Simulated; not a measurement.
# Stack of 2H-VSe2 under 2H-WSSe, shifted by a third of the diagonal in a perpendicular field

Aim: how the stack of 2H-VSe2 under 2H-WSSe, shifted by a third of the diagonal screens a field along its normal, and what the field does to its bands. A positive field points along +c.

Main program and level: unnamed code; plane-wave DFT, PBE+U-D3(BJ), built-in PAW.

### 1. The structure

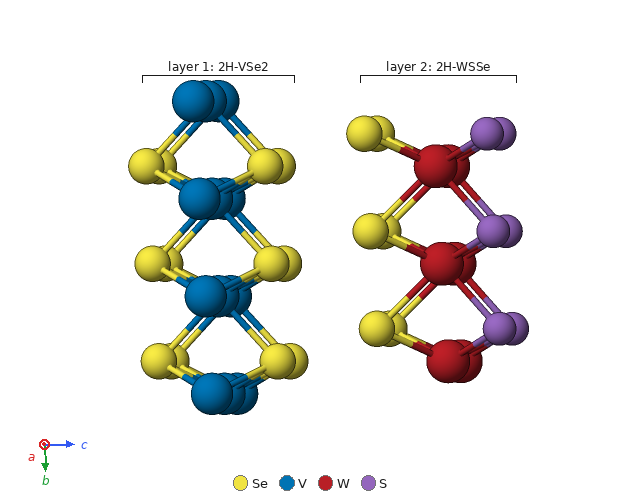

The cell as given, from the side, with the c axis across the page (selenium yellow, vanadium blue, tungsten red, sulfur purple). 2×3×1 cells are drawn. Bonds to atoms that aren't drawn are left out. Some periodic images of atoms are drawn too.

The cell holds 6 atoms: 3 Se, 1 V, 1 W and 1 S. Cell: a = 3.290 Å, b = 3.290 Å, c = 51.397 Å, α = 90.0°, β = 90.0°, γ = 120.0°. Regions: layer 1: 2H-VSe2, 3 atoms (2 Se and 1 V); layer 2: 2H-WSSe, 3 atoms (1 Se, 1 W and 1 S). Vacuum lies along c.

### 2. Relaxing the slab

r

The starting cell is a guess, so the in-plane lattice and the atoms are relaxed first, with the slab cut off from its images along the normal.

input.yaml reads:

```yaml
crystal:
  lattice:
    - [3.29, 0.0, 0.0]
    - [-1.645, 2.8492235785, 0.0]
    - [0.0, 0.0, 51.3965796963]
  atoms:
    - { symbol: Se, position: [0.3333333333, 0.6666666667, 0.4008048808] }
    - { symbol: V, position: [0.0, 0.0, 0.4347737452], spin: 1.0 }
    - { symbol: Se, position: [0.3333333333, 0.6666666667, 0.4687426096] }
    - { symbol: Se, position: [0.6666666667, 0.3333333333, 0.5290579071] }
    - { symbol: W, position: [0.3333333333, 0.6666666667, 0.5662339205] }
    - { symbol: S, position: [0.6666666667, 0.3333333333, 0.5991951192] }
  periodic: [true, true, false]
magnetization:
  spin_polarized: true
kpoints:
  mp_grid: { grid: [12, 12, 1] }
hamiltonian:
  xc: pbe
  dispersion: d3bj
  hubbard: { sites: [{ species: V, l: d, u_eff: 4.0 }] }
scf:
  occupations: { method: fermi_dirac, width: 0.05 }
  convergence: { dr2_threshold: 1.0e-09 }
relax:
  f_tol: 0.004
  max_steps: 90
  cell: {}
output:
  write_potential: true
  write_density: true
  volumetric_format: npy
```

Started as:

```console
> dft run input.yaml --threads 4 --pin off --max-ram 12288MiB --backend cpu --events-out ev --progress --plain --runs-dir out
```

Numbers of over 12 decimals in the logs are rounded to 6 here.

The program printed:

```text
Warning: relax.cell: scf.convergence.dr2_threshold = 1e-9 eV is looser than the 1.4709421572e-10 eV advised for a relaxation that steers and ends on the stress (1e-10 eV for each atom of the cell: 6, times the square of relax.cell.stress_2d_tol = 0.05 N/m over 20.2 Å (the atoms' height at the walk's start and 5 Å past either face), 2.476e-2 GPa, over a crystal's default 0.05). What an SCF threshold leaves in a stress goes as its square root, and in the free energy as the threshold itself, and one threshold admits the most on a small cell: [figures from the program's tests cut] Set scf.convergence.dr2_threshold to 1.4709421572e-10 eV or tighter. [rest of the remark cut]
Se: projections on atomic orbitals take those of the free atom [Ar] 3d10 4s2 4p4, of charge +0.00 (hamiltonian.pseudopotentials.projection_atoms); the dataset's partial waves leave at most 2.3e-6 of an orbital's norm unspanned inside its sphere
V: projections on atomic orbitals take those of the free atom [Ne] 3s2 3p6 3d3 4s2, of charge +0.00 (hamiltonian.pseudopotentials.projection_atoms); the dataset's partial waves leave at most 5.8e-7 of an orbital's norm unspanned inside its sphere
W: projections on atomic orbitals take those of the free atom [Kr 4d10 4f14] 5s2 5p6 5d4 6s2, of charge +0.00 (hamiltonian.pseudopotentials.projection_atoms); the dataset's partial waves leave at most 6.5e-5 of an orbital's norm unspanned inside its sphere
S: projections on atomic orbitals take those of the free atom [Ne] 3s2 3p4, of charge +0.00 (hamiltonian.pseudopotentials.projection_atoms); the dataset's partial waves leave at most 1.6e-7 of an orbital's norm unspanned inside its sphere
Engine: dft, aarch64-unknown-linux-gnu
Pseudopotentials: kind: paw
Pseudopotential: Se, paw, valence charge 16, recommended cutoff 420 eV (normal), Se.paw
Pseudopotential: V, paw, valence charge 13, recommended cutoff 420 eV (normal), V.paw
Pseudopotential: W, paw, valence charge 14, recommended cutoff 420 eV (normal), W.paw
Pseudopotential: S, paw, valence charge 6, recommended cutoff 420 eV (normal), S.paw
Functional definition: PBE
  parameter kappa = 0.804
  parameter beta = 0.066725
  exchange = pbe_x(kappa = kappa, mu = beta*pi^2/3)
  correlation = pbe_c(beta = beta)
Crystal: 6 atoms, lattice volume = 481.789 Å³
Basis set: ecut = 420 eV, 9591 PW (Γ), exchange–correlation on 48×48×720 points (8 copies of the dense FFT grid, shifted against one another)
Bands: 50, of which v1, the nominal top of the filled ones, is band 41 counted from 1 (40 counted from 0)
Symmetry: 6 space group operations
Space group: P3m1 (ITA 156), of the structure as read, at distance tolerance 7.8e-5 Å
Magnetic group: BNS 156.49 (UNI 1279), of the structure as read, at distance tolerance 7.8e-5 Å
k-points: 19 of 144 (time reversal used)
Non-local potential: Se, projectors of the file, l = 0: 2, l = 1: 2, l = 2: 3, l = 3: 1
Non-local potential: V, projectors of the file, l = 0: 3, l = 1: 2, l = 2: 3, l = 3: 1
Non-local potential: W, projectors of the file, l = 0: 3, l = 1: 2, l = 2: 2, l = 3: 1
Non-local potential: S, projectors of the file, l = 0: 2, l = 1: 2, l = 2: 2
PAW form: soft (Blöchl's): semilocal exchange-correlation on the pseudo side does not see the compensation charge
PAW one-centre angular grid: Se, 590 points (default); XC on 64 Gauss nodes
PAW one-centre angular grid: V, 590 points (default); XC on 64 Gauss nodes
PAW one-centre angular grid: W, 590 points (default); XC on 64 Gauss nodes
PAW one-centre angular grid: S, 110 points (default); XC on 64 Gauss nodes
Starting moments: Σ|m| = 1 μB on 1 of 6 sites
Initial wavefunctions: pseudopotential atomic-orbital guess
Functional: x = pbe(κ = 0.804, μ = 0.219515), c = pbe(β = 0.066725)
SCF iter   1: F=—  HF=-30608.317864 eV  |F-HF|=—  |Δ(HF+E_count)|=         —  Δρ=1.42e-2 (↑1.01e-2 ↓1.42e-2)  dr2=3.50e0  dr2_m=6.20e-2  M=0.983 μB ∫|m|=1.609 μB  β_m=1.00  ethr=3.10e-3  ⟨swp⟩=17.3  Hψ=11352  notcnv=0
preconditioner: auto → none  [metal: Δε(μ)=0.025 eV  Ē_g=7.841 eV  σ=0.050 eV  W_gap=0.12  n_scr=32 (ndim 8)  ℏωp=10.0 eV  f_vac=0.729  D(μ)=0.55/eV (n_scr^D=6)  sad-step TF]
SCF iter   2: F=—  HF=-30608.053038 eV  |F-HF|=—  |Δ(HF+E_count)|=   2.65e-1  Δρ=1.09e-2 (↑1.09e-2 ↓6.24e-3)  dr2=2.79e0  dr2_m=1.13e-1  M=1.024 μB ∫|m|=2.187 μB  β_m=1.00  ethr=3.10e-3  ⟨swp⟩=3.1  Hψ=3704  notcnv=0  defer=50
SCF iter   3: F=—  HF=-30608.381701 eV  |F-HF|=—  |Δ(HF+E_count)|=   3.29e-1  Δρ=1.40e-2 (↑1.40e-2 ↓8.91e-3)  dr2=6.34e0  dr2_m=3.90e-2  M=1.003 μB ∫|m|=2.016 μB  β_m=0.30  ethr=3.10e-3  ⟨swp⟩=3.8  Hψ=3591  notcnv=0  defer=46
SCF iter   4: F=—  HF=-30608.012014 eV  |F-HF|=—  |Δ(HF+E_count)|=   3.70e-1  Δρ=4.47e-3 (↑3.68e-3 ↓4.47e-3)  dr2=2.19e0  dr2_m=1.05e-2  M=1.014 μB ∫|m|=2.353 μB  β_m=1.00  ethr=3.10e-3  ⟨swp⟩=3.8  Hψ=3521  notcnv=0  defer=38
SCF iter   5: F=—  HF=-30607.961240 eV  |F-HF|=—  |Δ(HF+E_count)|=   5.08e-2  Δρ=6.76e-3 (↑6.76e-3 ↓2.82e-3)  dr2=2.56e0  dr2_m=5.12e-2  M=1.146 μB ∫|m|=2.677 μB  β_m=1.00  ethr=2.70e-3  ⟨swp⟩=3.4  Hψ=3249  notcnv=0  defer=44
SCF iter   6: F=—  HF=-30608.050291 eV  |F-HF|=—  |Δ(HF+E_count)|=   8.91e-2  Δρ=3.20e-3 (↑3.20e-3 ↓2.23e-3)  dr2=1.62e0  dr2_m=3.70e-3  M=1.152 μB ∫|m|=2.763 μB  β_m=1.00  ethr=2.70e-3  ⟨swp⟩=2.8  Hψ=2933  notcnv=0  defer=55
SCF iter   7: F=—  HF=-30608.024518 eV  |F-HF|=—  |Δ(HF+E_count)|=   2.58e-2  Δρ=2.56e-3 (↑2.56e-3 ↓1.76e-3)  dr2=3.64e-1  dr2_m=3.35e-3  M=1.131 μB ∫|m|=2.874 μB  β_m=1.00  ethr=2.01e-3  ⟨swp⟩=3.0  Hψ=2945  notcnv=0  defer=35
SCF iter   8: F=—  HF=-30608.018262 eV  |F-HF|=—  |Δ(HF+E_count)|=   6.26e-3  Δρ=6.41e-4 (↑6.09e-4 ↓6.41e-4)  dr2=5.57e-2  dr2_m=3.46e-4  M=1.117 μB ∫|m|=2.924 μB  β_m=1.00  ethr=4.49e-4  ⟨swp⟩=3.1  Hψ=3180  notcnv=0  defer=37
SCF iter   9: F=—  HF=-30608.033494 eV  |F-HF|=—  |Δ(HF+E_count)|=   1.52e-2  Δρ=2.41e-3 (↑2.41e-3 ↓4.51e-4)  dr2=1.34e-1  dr2_m=8.52e-3  M=1.164 μB ∫|m|=3.066 μB  β_m=1.00  ethr=6.88e-5  ⟨swp⟩=2.9  Hψ=3195  notcnv=0  defer=38
SCF iter  10: F=—  HF=-30608.043369 eV  |F-HF|=—  |Δ(HF+E_count)|=   9.87e-3  Δρ=1.55e-3 (↑1.55e-3 ↓3.82e-4)  dr2=2.56e-2  dr2_m=2.37e-3  M=1.204 μB ∫|m|=3.126 μB  β_m=1.00  ethr=6.88e-5  ⟨swp⟩=1.8  Hψ=2424  notcnv=0  defer=38
SCF iter  11: F=—  HF=-30608.052434 eV  |F-HF|=—  |Δ(HF+E_count)|=   9.07e-3  Δρ=6.01e-4 (↑6.01e-4 ↓2.86e-4)  dr2=1.04e-2  dr2_m=5.26e-4  M=1.214 μB ∫|m|=3.168 μB  β_m=1.00  ethr=3.16e-5  ⟨swp⟩=2.6  Hψ=2860  notcnv=0  defer=38
[...]
- { symbol: Se, position: [0.666276, 0.332552, 0.530185] }
    - { symbol: W, position: [0.331657, 0.663314, 0.563161] }
    - { symbol: S, position: [0.666378, 0.332757, 0.592648] }
--- Search for a lower minimum behind the relaxation: the rows below count on from the relaxation's ---
iter 1 solved again at ethr=1.65e-7 eV; its pass at ethr=3.10e-3 eV (dr2=1.33e-4 eV) is discarded
SCF iter   1: F=—  HF=-30608.825445 eV  |F-HF|=—  |Δ(HF+E_count)|=         —  Δρ=3.82e-7 (↑3.82e-7 ↓3.24e-7)  dr2=1.35e-9  dr2_m=4.23e-11  M=1.893 μB ∫|m|=3.002 μB  β_m=0.30  ethr=1.65e-7  ⟨swp⟩=6.9  Hψ=45109  notcnv=0
eigensolver tolerance schedule: the retry pair's looser diagonalisation over-reported the residual by 98958.84 of it (diagonalisation noise at an unbounded share of the residual, at the tolerance the schedule requests for it); recorded, not acted on — ethr = c·dr2/N_el stays at c = 1.0e-1
preconditioner: auto → none  [metal: Δε(μ)=0.005 eV  Ē_g=8.376 eV  σ=0.050 eV  W_gap=0.02  n_scr=32 (ndim 8)  ℏωp=10.0 eV  f_vac=0.742  D(μ)=2.04/eV (n_scr^D=14)]
SCF iter   2: F=—  HF=-30608.825340 eV  |F-HF|=—  |Δ(HF+E_count)|=   1.05e-4  Δρ=5.13e-7 (↑5.13e-7 ↓2.17e-7)  dr2=7.57e-9  dr2_m=1.34e-10  M=1.893 μB ∫|m|=3.002 μB  β_m=0.30  ethr=1.66e-12  ⟨swp⟩=8.0  Hψ=19805  notcnv=0
SCF iter   3: F=—  HF=-30608.825340 eV  |F-HF|=—  |Δ(HF+E_count)|=  5.75e-10  Δρ=2.86e-7 (↑2.60e-7 ↓2.86e-7)  dr2=5.26e-8  dr2_m=2.56e-11  M=1.893 μB ∫|m|=3.002 μB  β_m=0.17  ethr=1.66e-12  ⟨swp⟩=2.9  Hψ=6252  notcnv=0  recentre
SCF iter   4: F=—  HF=-30608.825340 eV  |F-HF|=—  |Δ(HF+E_count)|=   1.23e-9  Δρ=1.79e-7 (↑1.79e-7 ↓1.15e-7)  dr2=2.94e-9  dr2_m=1.15e-11  M=1.893 μB ∫|m|=3.002 μB  β_m=0.13  ethr=1.66e-12  ⟨swp⟩=2.9  Hψ=5878  notcnv=0
SCF iter   5: F=-30608.825340 eV  HF=-30608.825340 eV  |F-HF|=2.15e-9  |Δ(HF+E_count)|=  3.64e-12  Δρ=1.16e-7 (↑1.16e-7 ↓8.29e-8)  dr2=1.84e-10  dr2_m=5.00e-12  M=1.893 μB ∫|m|=3.002 μB  ethr=1.23e-12  ⟨swp⟩=1.8  Hψ=10106  notcnv=0
SCF 1 converged in 5 iterations: F = -30608.825340 eV  dr2 = 1.84e-10
iter 1 solved again at ethr=1.00e-12 eV; its pass at ethr=1.23e-6 eV (dr2=1.76e-10 eV) is discarded
SCF iter   1: F=—  HF=-30608.825340 eV  |F-HF|=—  |Δ(HF+E_count)|=         —  Δρ=1.13e-7 (↑1.13e-7 ↓8.14e-8)  dr2=1.76e-10  dr2_m=4.82e-12  M=1.893 μB ∫|m|=3.002 μB  ethr=1.00e-12  ⟨swp⟩=1.8  Hψ=41386  notcnv=0
SCF iter   2: F=—  HF=-30608.825339 eV  |F-HF|=—  |Δ(HF+E_count)|=   4.20e-7  Δρ=3.45e-6 (↑3.45e-6 ↓3.04e-6)  dr2=3.39e-7  dr2_m=1.02e-8  M=1.893 μB ∫|m|=3.002 μB  ethr=1.23e-6  ⟨swp⟩=1.0  Hψ=21054  notcnv=0
SCF iter   3: F=—  HF=-30608.825340 eV  |F-HF|=—  |Δ(HF+E_count)|=   4.27e-7  Δρ=1.08e-6 (↑1.08e-6 ↓6.77e-7)  dr2=2.50e-7  dr2_m=6.15e-10  M=1.892 μB ∫|m|=3.002 μB  ethr=5.20e-10  ⟨swp⟩=1.2  Hψ=15861  notcnv=0
SCF iter   4: F=—  HF=-30608.825340 eV  |F-HF|=—  |Δ(HF+E_count)|=   4.86e-9  Δρ=1.74e-7 (↑1.74e-7 ↓1.62e-7)  dr2=6.48e-9  dr2_m=2.33e-11  M=1.893 μB ∫|m|=3.002 μB  ethr=3.13e-10  ⟨swp⟩=1.0  Hψ=15632  notcnv=0
SCF iter   5: F=—  HF=-30608.825340 eV  |F-HF|=—  |Δ(HF+E_count)|=  4.51e-10  Δρ=9.01e-8 (↑9.01e-8 ↓4.40e-8)  dr2=7.76e-10  dr2_m=4.72e-12  M=1.893 μB ∫|m|=3.002 μB  ethr=1.23e-12  ⟨swp⟩=2.0  Hψ=17634  notcnv=0
SCF iter   6: F=—  HF=-30608.825340 eV  |F-HF|=—  |Δ(HF+E_count)|=  4.87e-10  Δρ=3.47e-8 (↑3.47e-8 ↓2.67e-8)  dr2=3.98e-10  dr2_m=8.52e-13  M=1.893 μB ∫|m|=3.002 μB  ethr=1.00e-12  ⟨swp⟩=1.4  Hψ=15886  notcnv=0
SCF iter   7: F=-30608.825340 eV  HF=-30608.825340 eV  |F-HF|=7.60e-10  |Δ(HF+E_count)|=  3.31e-10  Δρ=8.50e-9 (↑8.50e-9 ↓7.81e-9)  dr2=1.51e-11  dr2_m=2.50e-14  M=1.893 μB ∫|m|=3.002 μB  ethr=1.00e-12  ⟨swp⟩=1.0  Hψ=15608  notcnv=0
a single-point calculation of the run's input, under the relaxation's own `scf.mixing.negative_modes` where the relaxation goes by `scf.lower_state_search: light` itself or types `scf.max_iter`, was made at the relaxed geometry, from the density of the relaxation's final state, in 12 SCF iterations in all. It converged +0.0 meV from the relaxation's final energy, with moments (-0.17, 2.05, -0.18, 0.00, -0.01, 0.00 Bohr magnetons, atom by atom), which does not count as lower, and the relaxation's result stands. No further magnetic order was relaxed to its end, and one can end lower (see `relax.adjacent_minimum`).
SCF converged after 21 iterations
an eigenvalue changed by more than its tolerance at an iteration that met the thresholds in force, so the SCF went on 1 time: the last check found none over its tolerance
Magnetization: 1.8925 μB (41.4463 up, 39.5537 down)
Absolute magnetization: 2.9779 μB (∫|ρ↑−ρ↓|, with the PAW one-centre terms)
Spin contamination: 0.3459 ħ² per cell (⟨S²⟩ above its minimum at these occupations)
Per-site moments (μB) at R_I (Å): [(-0.171322, 1.048671), (2.052046, 1.042607), (-0.180351, 1.042607), (-0.00483454, 1.045076), (-0.00718439, 0.997273), (-0.00123896, 0.997273)]
Free energy (F): -30608.825340 eV
Harris-Foulkes:  -30608.825340 eV  (|F-HF|=3.50e-9)
Internal energy: -30608.808848 eV  (E = F + TS)
E sigma→0 (E₀):  -30608.817094 eV
Entropy (-TS):   -0.016492 eV (-2.749 meV/atom)
Fermi energy:    -5.678226 eV
--- Per-component energies (eV) ---
  E_band       = -2787.004292
  E_kinetic    = 1248.895786
  E_local      = -586090.209089  (includes V_loc(G=0)·N_el)
  E_nonlocal   = -1799.930225
  E_hartree    = 292158.041877
  E_xc         = -807.232332
  E_vxc        = -786.226822  (∫ρ·V_xc dr)
  E_hubbard    = 2.806418  (on-site DFT+U / exact-exchange correction)
  E_vhub       = -1.825634  (the Hubbard potential's part of the band-sum identity)
  E_paw        = -16011.447473  (= ΣΔE_a)
  E_vpaw       = 326.208209  (= ΣTr[D̂ρ^β])
  E_aug_tail   = -0.001604  (compensation charges beyond the density's cutoff)
  E_ewald      = 280692.518229
  E_disp       = -2.250436  (pairwise vdW)
  E_smearing   = -0.016492  (= −TS)
  E_closure    = 0.000000  (closes the sum)
  Σ components = -30608.825340   (vs F -30608.825340, Δ=0.00e0)
--- Forces (eV/Å), atoms counted from 1 ---
  atom   1  Se     0.00000000    -0.00015123    -0.00032144
  atom   2  V      0.00000000     0.00137939     0.00054785
  atom   3  Se     0.00000000    -0.00112330    -0.00089990
  atom   4  Se    -0.00000000     0.00044502    -0.00174639
  atom   5  W      0.00000000    -0.00083180     0.00098215
  atom   6  S      0.00000000     0.00028238     0.00143742
  max |Σ_I F_I| component: 4.45e-7 eV/Å
--- 2D stress c σ (N/m, compression-positive) ---
        0.010672       0.000000      -0.000000
        0.000000       0.013173       0.000000
       -0.000000       0.000000       0.000000
  P = ½ c Tr σ = 0.0119 N/m
--- Band table (eV; the first three rows and the last of 86) ---
  k-point 0 ↑: bands = [... 37 lower, -6.4873, -6.1350, -6.0841, -5.5808, -3.1847, -3.0311, -3.0043, -2.9119, ... 5 higher]
  k-point 1 ↑: bands = [... 37 lower, -6.4438, -6.2096, -6.1476, -5.6721, -3.7216, -3.1948, -3.0650, -3.0289, ... 5 higher]
  k-point 2 ↑: bands = [... 37 lower, -6.5308, -6.3570, -6.3171, -6.0095, -4.7101, -3.7644, -3.2980, -3.2911, ... 5 higher]
  k-point 42 ↓: bands = [... 37 lower, -7.6101, -6.7492, -6.2802, -3.6593, -3.1765, -2.9862, -2.4919, -1.9239, ... 5 higher]
  the weakly bound empty levels are not read free of the cell's end (hubbard_term)
--- Relaxed structure (15 steps of the walk, 12 accepted, 2 SCFs on fresh bases) ---
  F+E_penalty+E_count = -30608.82533961 eV   max|allowed force component| = 1.746e-3 eV/Å   (the final SCF, on the basis selected at the relaxed cell)
  cell:  # Å, volume = 479.7731 Å³
    - [3.317493, 0, 0]
    - [-1.658746, 2.813790, 0]
    - [0, 0, 51.3965796963]
  atoms:
    - { symbol: Se, position: [0.333198, 0.666396, 0.404070] }
    - { symbol: V, position: [0.00239698, 0.00479396, 0.437755] }
    - { symbol: Se, position: [0.333427, 0.666854, 0.470991] }
    - { symbol: Se, position: [0.666276, 0.332552, 0.530185] }
    - { symbol: W, position: [0.331657, 0.663314, 0.563161] }
    - { symbol: S, position: [0.666378, 0.332757, 0.592648] }
```

Run time: 59 min. Hardware: 4 threads of Arm Neoverse V1, shared host; peak memory 6.8 GiB.

Relaxation path:

| step | energy less that of the first step (eV) | largest force component (eV/Å) | volume (Å³) |
| --- | --- | --- | --- |
| 1 | 0.0000 | 2.7572 | 481.79 |
| 2 | -0.5957 | 0.6554 | 478.74 |
| 3 | -0.6472 | 0.2346 | 479.70 |
| 4 | -0.6378 | 0.5624 | 482.92 |
| 5 | -0.6585 | 0.0429 | 481.33 |
| 6 | -0.6588 | 0.0120 | 482.09 |
| 7 | -0.6589 | 0.0024 | 481.97 |
| 8* | -0.6589 | 0.0024 | 481.97 |
| 9 | -0.6715 | 0.2103 | 481.97 |
| 10 | -0.6868 | 0.2255 | 481.34 |
| 11 | -0.6049 | 0.8307 | 483.57 |
| 12 | -0.7029 | 0.1489 | 481.82 |
| 13 | -0.7016 | 0.1839 | 479.66 |
| 14 | -0.7056 | 0.0281 | 480.61 |
| 15 | -0.7059 | 0.0078 | 479.73 |
| 16 | -0.7059 | 0.0017 | 479.77 |
| 17* | -0.7059 | 0.0017 | 479.77 |
| 17* | -0.7059 | 0.0017 | 479.77 |

Relaxation steps marked * repeat the geometry before them on a plane-wave basis chosen anew for their cell, so energy and pressure can jump there. Relaxation steps 4, 11, 13 were tried and not accepted.

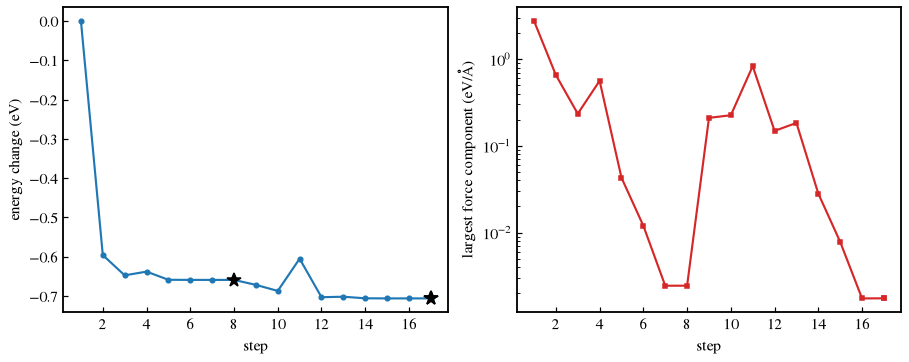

Energy and largest force along the relaxation. Stars mark steps on a basis chosen anew.

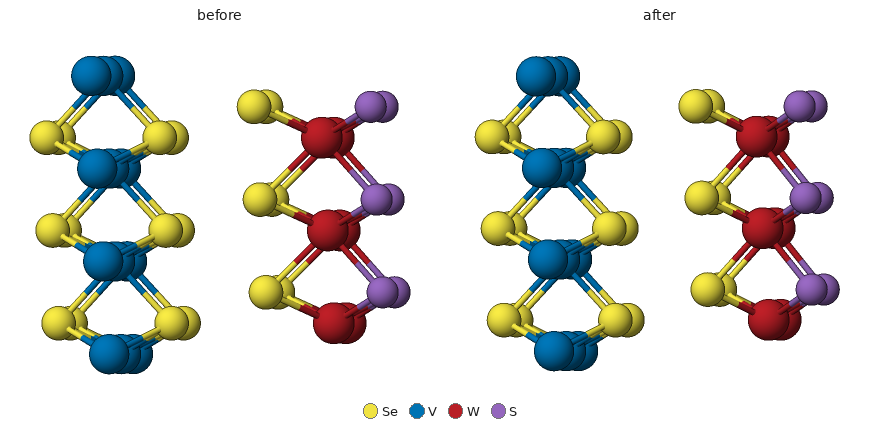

The structure before and after the relaxation, drawn at the same scale. Bonds to atoms that aren't drawn are left out.

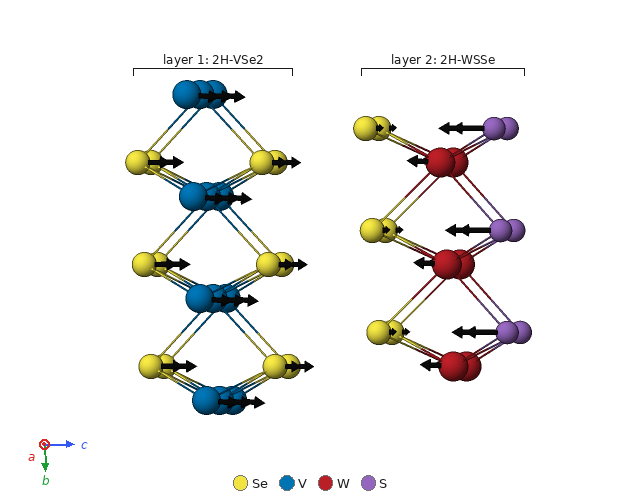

Displacements in the relaxation, exaggerated, measured against the changing cell; the longest in the cell stands for 0.34 Å. Bonds to atoms that aren't drawn are left out. 2×3×1 cells are drawn. Some periodic images of atoms are drawn too.

| cell as run | before | after | change |
| --- | --- | --- | --- |
| a (Å) | 3.290 | 3.317 | +0.8 % |
| b (Å) | 3.290 | 3.266 | -0.7 % |
| γ (°) | 120.00 | 120.52 | +0.4 % |

The atoms that moved most (Å, along periodic axes as changes of fractional coordinates times the final cell, across vacuum about the mean position):

| atom | dx | dy | dz | length |
| --- | --- | --- | --- | --- |
| S6 | 0.000 | -0.002 | -0.337 | 0.337 |
| Se1 | 0.000 | -0.001 | 0.168 | 0.168 |
| W5 | 0.000 | -0.009 | -0.158 | 0.158 |
| V2 | 0.000 | 0.013 | 0.153 | 0.154 |
| Se3 | 0.000 | 0.001 | 0.116 | 0.116 |
| Se4 | 0.000 | -0.002 | 0.058 | 0.058 |

The relaxed structure:

```xyz
6
Lattice="3.3175 0.0000 0.0000 -1.6587 2.8138 0.0000 0.0000 0.0000 51.3966" Properties=species:S:1:pos:R:3
Se    0.0000    1.8751   20.7678
V     0.0000    0.0135   22.4991
Se    0.0000    1.8764   24.2073
Se    1.6587    0.9357   27.2497
W     0.0000    1.8664   28.9446
S     1.6587    0.9363   30.4601
```

This step gave:

| Quantity | Value |
| --- | --- |
| energy at zero smearing | -30608.8171 eV |
| total moment | 1.893 μB |
| site moments | -0.1713, 2.052, -0.1804, -0.004835, -0.007184, -0.001239 μB |

(Continued in part 2 of 6.)

[Logs are printed without paths, hosts, clocks, repeated set-up lines and the standing remarks that a program may print on its own settings, such as how far it seeks lower states.]

[Hosts, paths, dates, database ids (printed as entryN), source tags and the programs' standing remarks are cut or masked in the printed files.]

[Maps of the electrostatic potential energy from the program leave out the sawtooth potential of an applied field or a dipole correction, so their vacuum need not be flat; planar profiles and work functions include it.]
